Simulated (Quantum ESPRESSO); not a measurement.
# MgSe: electron bands

A single layer of MgSe with a hexagonal cell, flat, a = 4.314 Å in the plane. These bands were calculated in Quantum ESPRESSO with the PBE functional and spin–orbit coupling (a plane-wave cutoff of 1061 eV). Dots are the computed points. Zero is the top of the valence band.

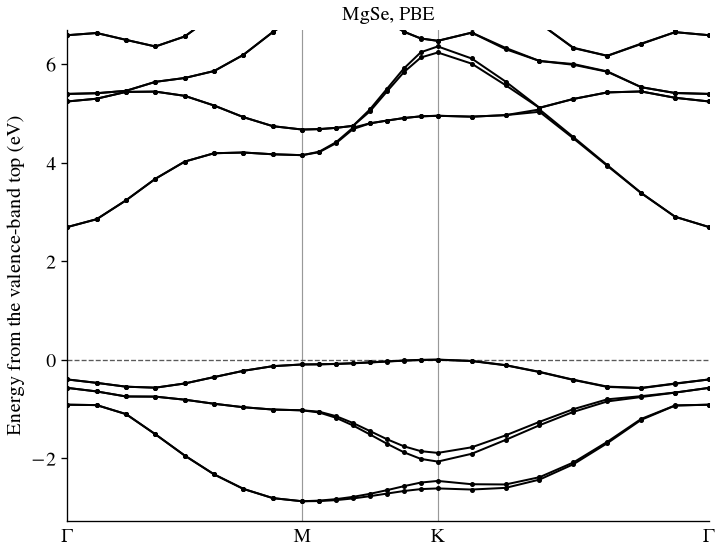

Along this path the valence-band top lies at K and the conduction-band bottom at Γ. That makes an indirect gap of 2.69 eV. Vertical transitions start at 3.09 eV, at Γ. PBE as a rule gives too small a gap, so the measured one is probably larger.

| point | highest filled (eV) | lowest empty (eV) | difference (eV) |
| --- | --- | --- | --- |
| Γ | −0.40 | 2.69 | 3.09 |
| M | −0.10 | 4.15 | 4.25 |
| K | 0.00 | 4.95 | 4.95 |

Measured cost of this study's runs, whether or not they are used above (Quantum ESPRESSO's pw.x, PBE, spin-orbit, MgSe, 2 atoms, cutoff 78 Ry), all on 4 MPI ranks of Arm Neoverse V2, shared host:

| run | k-mesh | wall time |
| --- | --- | --- |
| SCF | 9×9×1 | 55 s |
| bands at fixed density | – | 47 s |

Each time is that of one step. Some steps read the files of earlier runs, which need not all be listed here.

[This study's Quantum ESPRESSO runs used version 7.5.]
